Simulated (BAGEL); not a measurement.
# PBE0/cc-pVDZ (density fitting with qzvpp-jkfit) run of C4H4Al− (SMILES C#[C][AlH2-][C]#C)

What is the energy change on altering one bond length of C4H4Al− at PBE0/cc-pVDZ (density fitting with qzvpp-jkfit)? 

The results are computed with BAGEL 1.2.2.

6 further runs of the same task are left out: 6 that didn't finish.

### Step 1. Starting point

The species is C4H4Al− (9 atoms), meant as a singlet with charge -1. SMILES: `C#[C][AlH2-][C]#C`. The shape comes from GFN2-xTB, which is rough for such elements, and wasn't checked as a minimum.

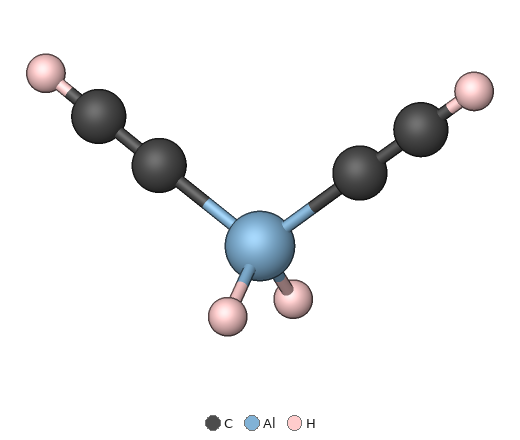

The structure, seen from a chosen angle (carbon dark grey, aluminium light blue, hydrogen pink).

### Step 2. The energy at PBE0/cc-pVDZ (density fitting with qzvpp-jkfit)

File job.json:

```json
{ "bagel": [

{
  "title": "molecule",
  "basis": "cc-pvdz.json",
  "df_basis": "qzvpp-jkfit",
  "angstrom": true,
  "geometry": [
    { "atom": "C", "xyz": [       2.315700,      -0.126510,       1.495530 ] },
    { "atom": "C", "xyz": [       1.529280,      -0.208520,       0.577820 ] },
    { "atom": "Al", "xyz": [       0.213810,      -0.336960,      -0.936580 ] },
    { "atom": "C", "xyz": [      -1.580070,       0.311780,      -0.303310 ] },
    { "atom": "C", "xyz": [      -2.668420,       0.690800,       0.070020 ] },
    { "atom": "H", "xyz": [       3.002730,      -0.051650,       2.301140 ] },
    { "atom": "H", "xyz": [       0.715230,       0.569300,      -2.177270 ] },
    { "atom": "H", "xyz": [       0.091940,      -1.872170,      -1.428600 ] },
    { "atom": "H", "xyz": [      -3.620210,       1.023930,       0.401240 ] }
  ]
},

{ "title": "ks", "xc_func": "pbe0", "charge": -1 },

{ "title": "print", "file": "orbitals.molden", "orbitals": true }

]}
```

The basis set cc-pVDZ is read from a file made from the Basis Set Exchange's data (not shown).

The run is started by

```bash
BAGEL_NUM_THREADS=1 BAGEL job.json > job.out
```

The log of the run:

```text
* using 1 threads per process

  ===============================================================
  ===============================================================

  *** Geometry ***

  { "atom" : "C", "xyz" : [      4.376039,     -0.239069,      2.826142 ] },
  { "atom" : "C", "xyz" : [      2.889920,     -0.394046,      1.091922 ] },
  { "atom" : "Al", "xyz" : [      0.404042,     -0.636762,     -1.769880 ] },
  { "atom" : "C", "xyz" : [     -2.985900,      0.589179,     -0.573173 ] },
  { "atom" : "C", "xyz" : [     -5.042583,      1.305423,      0.132319 ] },
  { "atom" : "H", "xyz" : [      5.674337,     -0.097604,      4.348524 ] },
  { "atom" : "H", "xyz" : [      1.351589,      1.075821,     -4.114444 ] },
  { "atom" : "H", "xyz" : [      0.173741,     -3.537889,     -2.699663 ] },
  { "atom" : "H", "xyz" : [     -6.841205,      1.934947,      0.758234 ] },

  Number of auxiliary basis functions:      500

  Since a DF basis is specified, we compute 2- and 3-index integrals:
    o Being stored without compression. Storage requirement is 0.035 GB

  Number of basis functions:       94
  Number of electrons      :       41

    * METHOD: MOLECULE                             0.27

  *** Kohn-Sham DFT ***

    * Removing 14664 points whose weight is below 1.00e-10
    * Grid points: 119490

  === Nuclear Repulsion ===
   147.2477903932

       - DIIS with orbital gradients will be used.

  === KS iteration (pbe0 / cc-pvdz.json) ===
      0       -367.56608522          0.08741669           0.41
      1       -300.37581878          0.17127016           0.39
      2       -348.16896858          0.08782237           0.39
      3       -379.90775742          0.10512967           0.39
      4       -391.48037411          0.05505338           0.39
      5       -385.20244466          0.08130298           0.40
      6       -396.10313288          0.03348793           0.39
      7       -391.46668473          0.06958263           0.39
      8       -395.83813052          0.04426240           0.39
      9       -396.85291487          0.00679866           0.39
     10       -396.86190718          0.00558789           0.39
     11       -396.87925806          0.00069062           0.39
     12       -396.87954143          0.00010573           0.39
     13       -396.87954600          0.00005373           0.39
     14       -396.87954815          0.00000878           0.40
     15       -396.87954819          0.00000587           0.39
     16       -396.87954820          0.00000246           0.38
     17       -396.87954820          0.00000042           0.39
     18       -396.87954820          0.00000009           0.39
     19       -396.87954820          0.00000003           0.39
     20       -396.87954820          0.00000003           0.39
     21       -396.87954820          0.00000001           0.39
    * SCF iteration converged.

    * Permanent dipole moment:
           (    0.244440,    -0.394784,    -1.093858) a.u.

    * METHOD: KS                                   9.40

    * METHOD: PRINT                                0.02

  ===============================================================
```

Run time: 9.9 s. Hardware: 1 thread of Arm Neoverse V1, shared host; peak memory 0.51 GiB.

### Step 3. The distorted shape

File calc.json:

```json
{ "bagel": [

{
  "title": "molecule",
  "basis": "cc-pvdz.json",
  "df_basis": "qzvpp-jkfit",
  "angstrom": "true",
  "geometry": [
    { "atom": "C", "xyz": [    3.077101,   -0.393003,    1.230565 ] },
    { "atom": "C", "xyz": [    2.290681,   -0.475013,    0.312855 ] },
    { "atom": "Al", "xyz": [    0.975211,   -0.603453,   -1.201545 ] },
    { "atom": "C", "xyz": [   -0.818669,    0.045287,   -0.568275 ] },
    { "atom": "C", "xyz": [   -1.907019,    0.424307,   -0.194945 ] },
    { "atom": "H", "xyz": [    3.764131,   -0.318143,    2.036175 ] },
    { "atom": "H", "xyz": [    1.476631,    0.302807,   -2.442235 ] },
    { "atom": "H", "xyz": [    0.853341,   -2.138663,   -1.693565 ] },
    { "atom": "H", "xyz": [   -3.620210,    1.023930,    0.401240 ] }
  ]
},
{ "title": "ks", "xc_func": "pbe0", "charge": -1 },
{ "title": "print", "file": "orbitals.molden", "orbitals": "true" }

]}
```

The basis set cc-pVDZ is read from a file made from the Basis Set Exchange's data (not shown).

The run is started by

```bash
BAGEL_NUM_THREADS=1 BAGEL calc.json > calc.out
```

The log of the run:

```text
* using 1 threads per process

  ===============================================================
  ===============================================================

  *** Geometry ***

  { "atom" : "C", "xyz" : [      5.814878,     -0.742668,      2.325431 ] },
  { "atom" : "C", "xyz" : [      4.328760,     -0.897644,      0.591210 ] },
  { "atom" : "Al", "xyz" : [      1.842882,     -1.140361,     -2.270591 ] },
  { "atom" : "C", "xyz" : [     -1.547060,      0.085580,     -1.073884 ] },
  { "atom" : "C", "xyz" : [     -3.603744,      0.801824,     -0.368393 ] },
  { "atom" : "H", "xyz" : [      7.113177,     -0.601203,      3.847813 ] },
  { "atom" : "H", "xyz" : [      2.790428,      0.572222,     -4.615155 ] },
  { "atom" : "H", "xyz" : [      1.612581,     -4.041487,     -3.200374 ] },
  { "atom" : "H", "xyz" : [     -6.841205,      1.934947,      0.758234 ] },

  Number of auxiliary basis functions:      500

  Since a DF basis is specified, we compute 2- and 3-index integrals:
    o Being stored without compression. Storage requirement is 0.035 GB

  Number of basis functions:       94
  Number of electrons      :       41

    * METHOD: MOLECULE                             0.28

  *** Kohn-Sham DFT ***

    * Removing 13968 points whose weight is below 1.00e-10
    * Grid points: 120186

  === Nuclear Repulsion ===
   145.1016063326

       - DIIS with orbital gradients will be used.

  === KS iteration (pbe0 / cc-pvdz.json) ===
      0       -368.08018224          0.08623796           0.39
      1       -300.93923874          0.16586747           0.37
      2       -351.22382751          0.09252652           0.37
      3       -375.38864578          0.09970377           0.37
      4       -375.73696951          0.10919405           0.37
      5       -383.73104103          0.09264860           0.37
      6       -394.85995803          0.03816600           0.37
      7       -389.68980267          0.08324908           0.38
      8       -386.97315784          0.08259197           0.38
      9       -396.39414027          0.01980212           0.38
     10       -396.66216413          0.00986621           0.38
     11       -396.68193634          0.00896703           0.38
     12       -396.72700361          0.00248578           0.37
     13       -396.73000587          0.00218057           0.37
     14       -396.73288088          0.00056097           0.37
     15       -396.73303902          0.00031563           0.37
     16       -396.73310103          0.00004055           0.37
     17       -396.73310183          0.00002431           0.37
     18       -396.73310220          0.00000678           0.38
     19       -396.73310222          0.00000469           0.38
     20       -396.73310223          0.00000387           0.38
     21       -396.73310224          0.00000050           0.37
     22       -396.73310224          0.00000032           0.37
     23       -396.73310224          0.00000008           0.38
     24       -396.73310224          0.00000006           0.38
     25       -396.73310224          0.00000003           0.38
     26       -396.73310224          0.00000002           0.38
     27       -396.73310224          0.00000002           0.37
     28       -396.73310224          0.00000000           0.37
    * SCF iteration converged.

    * Permanent dipole moment:
           (    0.047038,    -0.331618,    -1.046635) a.u.

    * METHOD: KS                                  11.65

    * METHOD: PRINT                                0.02

  ===============================================================
```

It took 12 s on 1 thread of Arm Neoverse V1, shared host; peak memory 0.52 GiB.

### Step 4. Outcome

Level: PBE0/cc-pVDZ (density fitting with qzvpp-jkfit).

```
                                                              quantity          value
                                             first shape: total energy  -396.87955 Eh
                                              first shape: HOMO energy       -2.46 eV
                                              first shape: LUMO energy        5.11 eV
    first shape: HOMO–LUMO gap (to an unbound level, set by the basis)        7.57 eV
                                         distorted shape: total energy  -396.73310 Eh
                                          distorted shape: HOMO energy       -2.59 eV
                                          distorted shape: LUMO energy        0.66 eV
distorted shape: HOMO–LUMO gap (to an unbound level, set by the basis)        3.25 eV
     energy change with the C5–H9 bond stretched from 1.061 to 1.910 Å       3.985 eV
```

**Reading.** With the C5–H9 bond stretched from 1.061 to 1.910 Å the energy rises by 3.98 eV (384 kJ/mol). The first shape isn't relaxed at this level, so the change isn't measured from a minimum.
